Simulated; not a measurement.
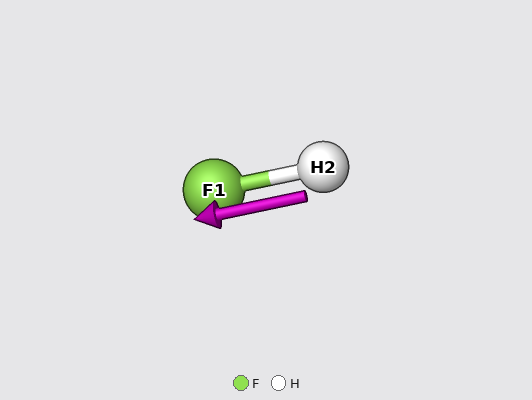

The arrows show one normal mode. Harmonic vibrations computed with RKS PBE0-D4/def2-TZVP at a stationary point of the same level.

What kind of motion is it?

Answer. Mostly F–H stretching.

At what wavenumber does it lie?

Answer. 4151 cm⁻¹; it is mode 1 of 1 counted from the lowest.

The PBE0-D4/def2-TZVP vibrational analysis behind this (2 atoms in its input) took 0.85 s of wall time on 4 threads of Arm Neoverse V1. The host was shared, and the program was a development build.
